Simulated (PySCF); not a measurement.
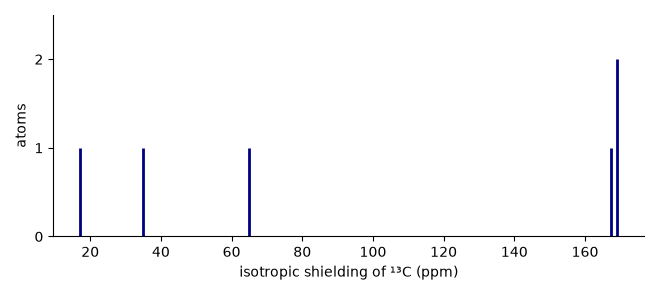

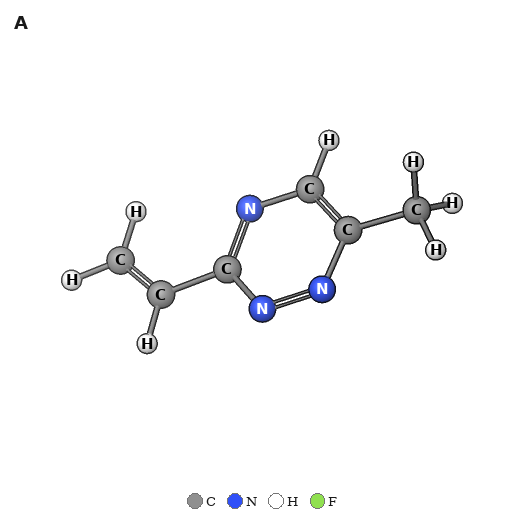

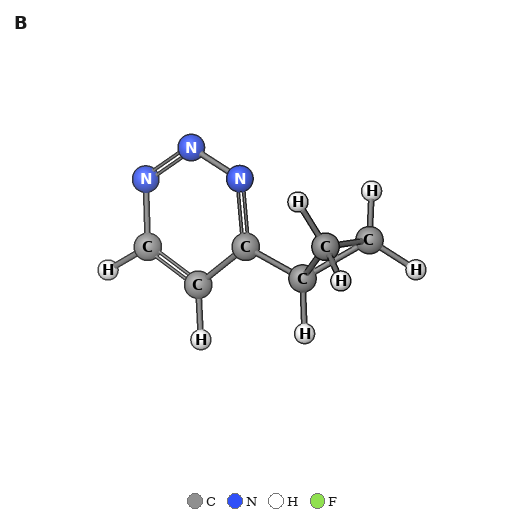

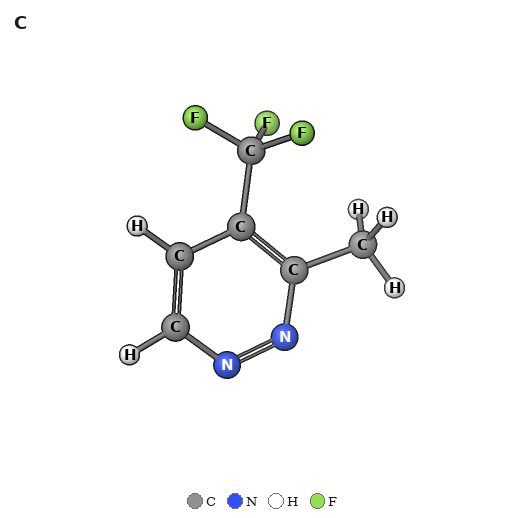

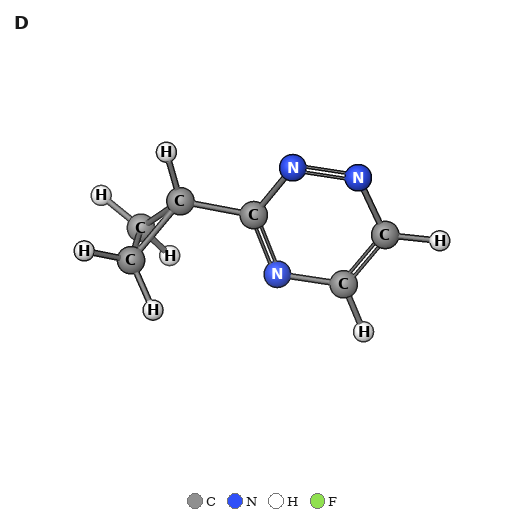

The sticks are computed shieldings of one of the molecules, for one fixed geometry (GFN2-xTB) with near-equal lines merged to their mean. Low shielding means a high chemical shift. Method: GIAO PBE0/pcSseg-1 NMR shielding, non-relativistic, gas phase (PySCF 2.14.0).

Match the spectrum to a structure.

Answer. B, `c1cc(C2CC2)nnn1`. Its 6 C atoms give lines at 17.1, 34.8, 64.8, 167.3, 169.1 (2 atoms) ppm.

Time and hardware: 4 timed runs behind this (PBE0/pcSseg-1 NMR shielding; inputs of 16 atoms) took 80 s to 1.7 min of wall time each, on one thread (processor not recorded).
